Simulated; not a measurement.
# Geometry relaxation, with input and output: CH5FOSSi

CH5FOSSi, SMILES OC(F)[SiH2]S, computed with RKS B3LYP-D4/def2-SVP.

The input holds or restrains some coordinates.

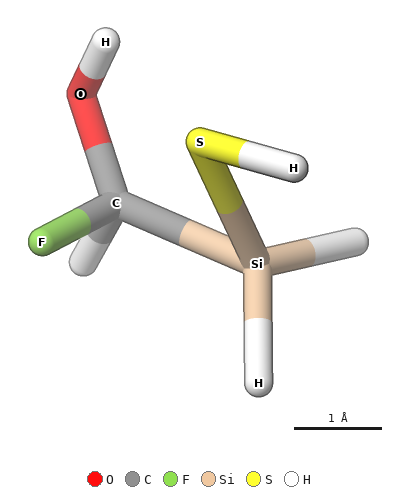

Figure 1. The starting structure (stick view, seen at a tilt).

## Input file
```yaml
crystal:
  periodic: [false, false, false]
  atoms:
    - { symbol: O, position_ang: [-1.069998, 0.734417, 1.589872] }
    - { symbol: C, position_ang: [0.090191, 0.303953, 0.996207] }
    - { symbol: F, position_ang: [0.74111, 1.435258, 0.487526] }
    - { symbol: Si, position_ang: [0.465512, -0.871462, -0.478454] }
    - { symbol: S, position_ang: [-0.726563, 0.702682, -1.372518] }
    - { symbol: H, position_ang: [-1.693282, 0.954356, 0.877002] }
    - { symbol: H, position_ang: [0.810397, 0.112125, 1.819902] }
    - { symbol: H, position_ang: [1.824787, -0.887076, -1.068718] }
    - { symbol: H, position_ang: [-0.049871, -2.232015, -0.178181] }
    - { symbol: H, position_ang: [-0.629451, 0.081404, -2.573374] }
basis:
  gaussian: { orbitals: def2-SVP }
hamiltonian:
  xc: { name: B3LYP }
  dispersion: d4
output:
  forces: true
relax:
  f_tol: 0.02
  max_steps: 50
  escape_saddle: false
  constraints: [{ sites: [0, 1, 3, 4] }, { sites: [1, 3, 4, 9] }]
scf:
  lower_state_search: "off"
```

Run as:
```bash
dft run input.yaml --threads 1 --pin off --max-ram 2560MiB --backend cpu --events-out ev --progress --plain --runs-dir out
```

## Output
```
The last accepted step is kept in [file] (removed where the run ends without a failure and the disk answers)
Engine: dft, aarch64-unknown-linux-gnu
Functional definition: B3LYP
  parameter a0 = 0.2
  parameter ax = 0.72
  parameter ac = 0.81
  exchange = (1 - a0 - ax)*slater_x + ax*b88_x + a0*exact_x
  correlation = (1 - ac)*vwn_rpa_c + ac*lyp_c
these checks for a lower state are left out or cut short: stability, starts, cluster_reference, orbital_swaps, neighbouring_geometries, increment
1069 factors; integrals over basis functions are off by at most 4.8e-4 eV
mean field evaluation 1: about -24581.1226 eV, gradient 4.4e1 eV
mean field evaluation 2: about -24576.9684 eV, gradient 6.4e1 eV
mean field evaluation 4: about -24584.6792 eV, gradient 2.9e0 eV
mean field evaluation 8: about -24584.7171 eV, gradient 7.9e-2 eV
mean field evaluation 16: about -24584.7172 eV, gradient 1.6e-5 eV
mean field -24584.71715401 eV, -903.4716912899 hartree, gradient 2.5e-6 eV, S^2 0.000000; 0 other end points of the search recorded, 0 dependent functions left out
the calculation of the forces begins
reference -24584.71737893 eV, -903.4716995557 hartree; 29, 29 occupied and 74, 74 virtual orbitals, 1069 factors
relax step   1: F+E_penalty+E_count = -24585.10684960 eV  Δ(F+E_penalty+E_count) = +0.000e0 eV  max|allowed force component| = 1.281e0 eV/Å  Δτ_max = 0.0000 Å  (15 SCF iters, accepted)
these checks for a lower state are left out or cut short: stability, starts, cluster_reference, orbital_swaps, neighbouring_geometries, increment
1069 factors; integrals over basis functions are off by at most 5.2e-4 eV
mean field -24584.94980260 eV, -903.4802409679 hartree, gradient 1.2e-6 eV, S^2 0.000000; 0 other end points of the search recorded, 0 dependent functions left out
the calculation of the forces begins
reference -24584.95002749 eV, -903.4802492326 hartree; 29, 29 occupied and 74, 74 virtual orbitals, 1069 factors
relax step   2: F+E_penalty+E_count = -24585.33757270 eV  Δ(F+E_penalty+E_count) = -2.307e-1 eV  max|allowed force component| = 4.201e-1 eV/Å  Δτ_max = 0.1959 Å  (20 SCF iters, accepted)
these checks for a lower state are left out or cut short: stability, starts, cluster_reference, orbital_swaps, neighbouring_geometries, increment
1069 factors; integrals over basis functions are off by at most 5.6e-4 eV
mean field evaluation 32: about -24584.9922 eV, gradient 1.4e-6 eV
mean field -24584.99218633 eV, -903.4817985415 hartree, gradient 1.4e-6 eV, S^2 0.000000; 0 other end points of the search recorded, 0 dependent functions left out
the calculation of the forces begins
reference -24584.99241061 eV, -903.4818067834 hartree; 29, 29 occupied and 74, 74 virtual orbitals, 1069 factors
relax step   3: F+E_penalty+E_count = -24585.37954990 eV  Δ(F+E_penalty+E_count) = -4.198e-2 eV  max|allowed force component| = 1.792e-1 eV/Å  Δτ_max = 0.1491 Å  (19 SCF iters, accepted)
these checks for a lower state are left out or cut short: stability, starts, cluster_reference, orbital_swaps, neighbouring_geometries, increment
1069 factors; integrals over basis functions are off by at most 5.4e-4 eV
mean field -24584.98739446 eV, -903.4816224433 hartree, gradient 2.7e-6 eV, S^2 0.000000; 0 other end points of the search recorded, 0 dependent functions left out
the calculation of the forces begins
reference -24584.98761848 eV, -903.4816306761 hartree; 29, 29 occupied and 74, 74 virtual orbitals, 1069 factors
relax step   4: F+E_penalty+E_count = -24585.37474445 eV  Δ(F+E_penalty+E_count) = +4.805e-3 eV  max|allowed force component| = 3.500e-1 eV/Å  Δτ_max = 0.0726 Å  (20 SCF iters, rejected (line search))
these checks for a lower state are left out or cut short: stability, starts, cluster_reference, orbital_swaps, neighbouring_geometries, increment
1069 factors; integrals over basis functions are off by at most 5.5e-4 eV
mean field -24584.99769087 eV, -903.4820008294 hartree, gradient 2.8e-6 eV, S^2 0.000000; 0 other end points of the search recorded, 0 dependent functions left out
the calculation of the forces begins
reference -24584.99791528 eV, -903.4820090766 hartree; 29, 29 occupied and 74, 74 virtual orbitals, 1069 factors
relax step   5: F+E_penalty+E_count = -24585.38521593 eV  Δ(F+E_penalty+E_count) = -5.666e-3 eV  max|allowed force component| = 3.681e-2 eV/Å  Δτ_max = 0.0345 Å  (20 SCF iters, accepted)
these checks for a lower state are left out or cut short: stability, starts, cluster_reference, orbital_swaps, neighbouring_geometries, increment
1069 factors; integrals over basis functions are off by at most 5.5e-4 eV
mean field -24584.99742421 eV, -903.4819910299 hartree, gradient 2.8e-6 eV, S^2 0.000000; 0 other end points of the search recorded, 0 dependent functions left out
the calculation of the forces begins
reference -24584.99764854 eV, -903.4819992741 hartree; 29, 29 occupied and 74, 74 virtual orbitals, 1069 factors
relax step   6: F+E_penalty+E_count = -24585.38510006 eV  Δ(F+E_penalty+E_count) = +1.159e-4 eV  max|allowed force component| = 2.760e-2 eV/Å  Δτ_max = 0.0359 Å  (20 SCF iters, rejected (line search))
these checks for a lower state are left out or cut short: stability, starts, cluster_reference, orbital_swaps, neighbouring_geometries, increment
1069 factors; integrals over basis functions are off by at most 5.5e-4 eV
mean field -24584.99803042 eV, -903.4820133076 hartree, gradient 2.8e-6 eV, S^2 0.000000; 0 other end points of the search recorded, 0 dependent functions left out
the calculation of the forces begins
reference -24584.99825478 eV, -903.4820215528 hartree; 29, 29 occupied and 74, 74 virtual orbitals, 1069 factors
relax step   7: F+E_penalty+E_count = -24585.38567159 eV  Δ(F+E_penalty+E_count) = -4.557e-4 eV  max|allowed force component| = 2.273e-3 eV/Å  Δτ_max = 0.0160 Å  (20 SCF iters, accepted)
```

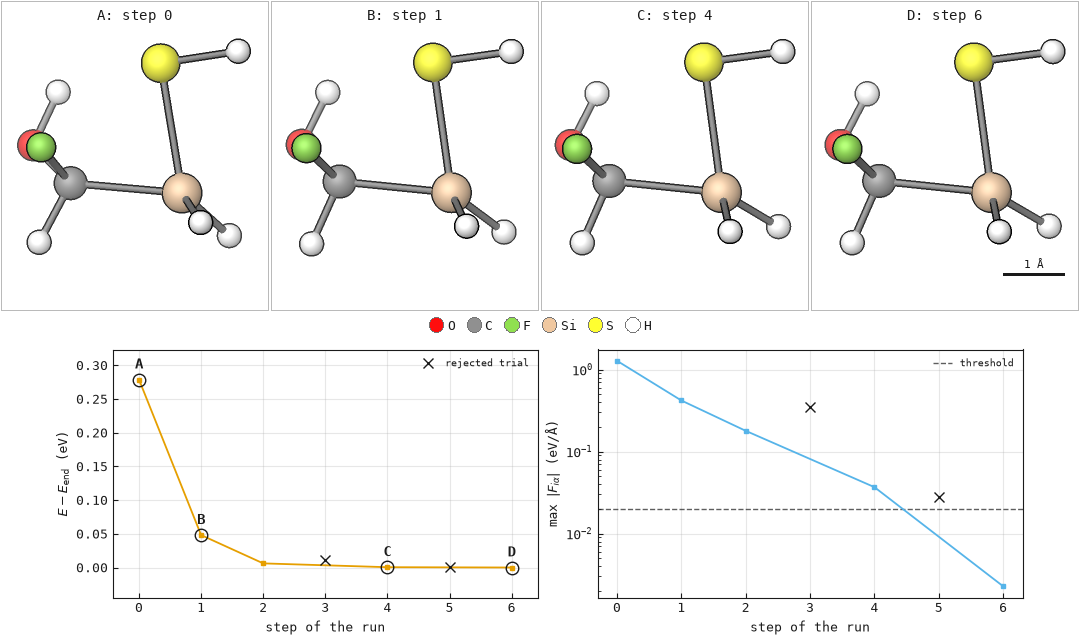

Figure 2. Frames of the restrained relaxation (ball-and-stick view, seen at a tilt) above the curves, on which the letters mark them (the first geometry is step 0 here and step 1 in the log).

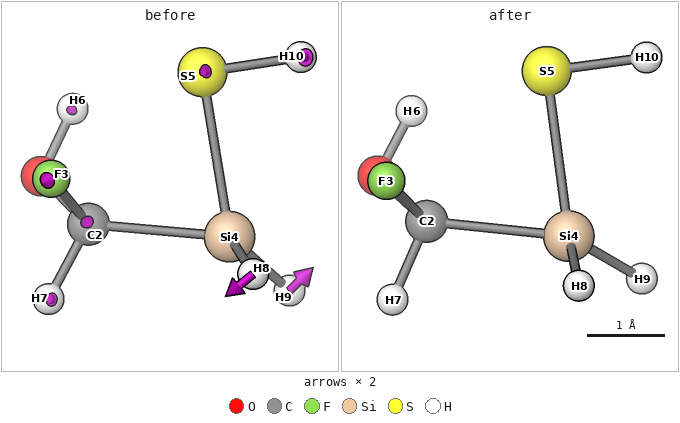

Figure 3. Before (left) and after (right) the restrained relaxation, at one scale (ball-and-stick view, seen at a tilt). The pink arrows give the displacements, magnified 2 times. Over 6 geometry steps the energy falls by 0.279 eV. The largest force component goes from 1.3 to 0.0023 eV/Å. The line search rejected the trial steps at points 3, 5 (counted from 0) and went back. H8 moves most after the best rigid fit: 0.24 Å. By element the largest moves are H 0.24 Å, F 0.13 Å, S 0.09 Å, C 0.09 Å, O 0.08 Å, Si 0.02 Å. Distances before and after: C2–F3 1.401 → 1.420 Å. Among the angles that change: C2–Si4–H9 109.7° → 118.6°, C2–Si4–H8 119.4° → 111.0°, S5–Si4–H9 123.9° → 115.5°. (Atoms are counted from 1 in the order of the input.)

```
Total energy: -24585.38589596 eV, -903.4962671033 hartree
Atom 0 at    -1.069998     0.734417     1.589872 Å, force    -0.475729    -0.600274    -1.145026 eV/Å
Atom 1 at     0.090191     0.303953     0.996207 Å, force     2.493129    -0.364110     3.899287 eV/Å
Atom 2 at     0.863372     1.431463     0.613987 Å, force    -0.000740     0.001720     0.000408 eV/Å
Atom 3 at     0.465512    -0.871462    -0.478454 Å, force    -1.470143     1.455749     0.325851 eV/Å
Atom 4 at    -0.726563     0.702682    -1.372518 Å, force     0.081876    -0.921253    -2.680750 eV/Å
Atom 5 at    -1.737395     0.918678     0.905011 Å, force    -0.002061    -0.001098    -0.000953 eV/Å
Atom 6 at     0.657323    -0.076047     1.873598 Å, force    -0.000198     0.000279     0.000198 eV/Å
Atom 7 at     1.916316    -0.903834    -0.776140 Å, force     0.000364    -0.000072     0.000633 eV/Å
Atom 8 at    -0.150306    -2.222657    -0.484618 Å, force     0.001203     0.000510    -0.002273 eV/Å
Atom 9 at    -0.629451     0.081404    -2.573374 Å, force    -0.627701     0.428549    -0.397374 eV/Å
Dipole moment:    -0.013057    -0.575100    -0.302184 e Å
Checks for a lower state left out: stability, starts, cluster_reference, orbital_swaps, neighbouring_geometries, increment
```

## Trajectory as extended XYZ (Å, eV, eV/Å), 7 frames, from step=1 to step=7
```
10
Properties=species:S:1:pos:R:3:forces:R:3 step=1 energy=-24585.10685
O    -1.0700    0.7344    1.5899   -0.1965  -1.0035  -0.7652
C     0.0902    0.3040    0.9962    2.9608   0.3350   3.3221
F     0.7411    1.4353    0.4875    0.7148   1.2812  -0.1355
Si    0.4655   -0.8715   -0.4785   -1.5935   1.0709   0.5064
S    -0.7266    0.7027   -1.3725   -0.3296  -1.1674  -2.9141
H    -1.6933    0.9544    0.8770   -0.2049  -0.0920   0.0447
H     0.8104    0.1121    1.8199   -0.6779  -0.6325   0.4279
H     1.8248   -0.8871   -1.0687    0.1192  -0.0381   0.2805
H    -0.0499   -2.2320   -0.1782   -0.1170  -0.0885  -0.3769
H    -0.6295    0.0814   -2.5734   -0.6752   0.3348  -0.3900
10
Properties=species:S:1:pos:R:3:forces:R:3 step=2 energy=-24585.33757
O    -1.0700    0.7344    1.5899   -0.3583  -0.8152  -1.1541
C     0.0902    0.3040    0.9962    3.0570  -0.0038   4.0682
F     0.8250    1.4551    0.5927    0.1204  -0.0062   0.0211
Si    0.4655   -0.8715   -0.4785   -1.5150   1.2074   0.3146
S    -0.7266    0.7027   -1.3725   -0.0616  -1.0232  -2.6980
H    -1.7036    0.9483    0.8827   -0.1525  -0.0082   0.0637
H     0.7053   -0.0440    1.8740   -0.4201   0.0514  -0.2629
H     1.8741   -0.9068   -0.9545   -0.0400   0.0137   0.2143
H    -0.1099   -2.2438   -0.3257    0.0037   0.1691  -0.1700
H    -0.6295    0.0814   -2.5734   -0.6336   0.4149  -0.3968
10
Properties=species:S:1:pos:R:3:forces:R:3 step=3 energy=-24585.37955
O    -1.0700    0.7344    1.5899   -0.4784  -0.6216  -1.2665
C     0.0902    0.3040    0.9962    2.7336  -0.2811   4.0814
F     0.8665    1.4422    0.6278   -0.0771  -0.1792  -0.0024
Si    0.4655   -0.8715   -0.4785   -1.4364   1.3401   0.3285
S    -0.7266    0.7027   -1.3725    0.0970  -0.9356  -2.6640
H    -1.7212    0.9342    0.8929   -0.0511   0.0077   0.0672
H     0.6556   -0.0866    1.8790   -0.0826   0.0877  -0.1613
H     1.9175   -0.9173   -0.8122   -0.1616   0.0092   0.0691
H    -0.1650   -2.2252   -0.4365    0.0863   0.1363  -0.0513
H    -0.6295    0.0814   -2.5734   -0.6296   0.4364  -0.4006
10
Properties=species:S:1:pos:R:3:forces:R:3 step=4 energy=-24585.37474 accepted=F
O    -1.0700    0.7344    1.5899   -0.2540  -0.6165  -0.6245
C     0.0902    0.3040    0.9962    2.3860  -0.4400   3.7555
F     0.8680    1.4290    0.6274    0.0232   0.0273  -0.0057
Si    0.4655   -0.8715   -0.4785   -1.5424   1.5408   0.3226
S    -0.7266    0.7027   -1.3725    0.0770  -0.9500  -2.6716
H    -1.7502    0.9758    0.9449    0.0049  -0.0538  -0.3500
H     0.6568   -0.1007    1.8666   -0.1117   0.1121   0.0115
H     1.9123   -0.9034   -0.7834    0.0459  -0.0095  -0.0033
H    -0.1518   -2.2182   -0.4613   -0.0146  -0.0598  -0.0266
H    -0.6295    0.0814   -2.5734   -0.6143   0.4494  -0.4080
10
Properties=species:S:1:pos:R:3:forces:R:3 step=5 energy=-24585.38522
O    -1.0700    0.7344    1.5899   -0.4902  -0.5958  -1.1445
C     0.0902    0.3040    0.9962    2.5184  -0.3263   3.9152
F     0.8635    1.4342    0.6177   -0.0083  -0.0368  -0.0002
Si    0.4655   -0.8715   -0.4785   -1.4871   1.4311   0.3328
S    -0.7266    0.7027   -1.3725    0.0866  -0.9276  -2.6761
H    -1.7350    0.9295    0.9056    0.0035  -0.0115  -0.0035
H     0.6542   -0.0777    1.8757    0.0058   0.0062  -0.0237
H     1.9141   -0.9130   -0.7885   -0.0082   0.0146   0.0144
H    -0.1536   -2.2222   -0.4690    0.0066   0.0151  -0.0158
H    -0.6295    0.0814   -2.5734   -0.6271   0.4310  -0.3985
10
Properties=species:S:1:pos:R:3:forces:R:3 step=6 energy=-24585.38510 accepted=F
O    -1.0700    0.7344    1.5899   -0.4927  -0.6331  -1.1763
C     0.0902    0.3040    0.9962    2.5063  -0.3634   3.9233
F     0.8627    1.4330    0.6155   -0.0108  -0.0269  -0.0060
Si    0.4655   -0.8715   -0.4785   -1.4230   1.4865   0.3059
S    -0.7266    0.7027   -1.3725    0.0648  -0.9249  -2.6723
H    -1.7427    0.8945    0.9038   -0.0061   0.0276   0.0167
H     0.6580   -0.0779    1.8728    0.0038   0.0173  -0.0049
H     1.9166   -0.8894   -0.7774   -0.0035  -0.0169   0.0057
H    -0.1378   -2.2281   -0.4903   -0.0133   0.0064   0.0060
H    -0.6295    0.0814   -2.5734   -0.6256   0.4275  -0.3980
10
Properties=species:S:1:pos:R:3:forces:R:3 step=7 energy=-24585.38567
O    -1.0700    0.7344    1.5899   -0.4757  -0.6003  -1.1450
C     0.0902    0.3040    0.9962    2.4931  -0.3641   3.8993
F     0.8634    1.4315    0.6140   -0.0007   0.0017   0.0004
Si    0.4655   -0.8715   -0.4785   -1.4701   1.4557   0.3259
S    -0.7266    0.7027   -1.3725    0.0819  -0.9213  -2.6808
H    -1.7374    0.9187    0.9050   -0.0021  -0.0011  -0.0010
H     0.6573   -0.0760    1.8736   -0.0002   0.0003   0.0002
H     1.9163   -0.9038   -0.7761    0.0004  -0.0001   0.0006
H    -0.1503   -2.2227   -0.4846    0.0012   0.0005  -0.0023
H    -0.6295    0.0814   -2.5734   -0.6277   0.4285  -0.3974
```

## Results in brief

| quantity | value |
| --- | --- |
| outcome | converged under the restraints of the input |
| total energy | −24585.3859 eV |
| mean-field energy | −24584.9983 eV |
| largest force (length of the vector) at the end, held atoms and coordinates included | 4.642 eV/Å |
| hardware | 1 thread of Arm Neoverse V2, 24 GiB of memory available, shared host |
| wall time | 25 s |
| peak memory | 0.2 GiB |
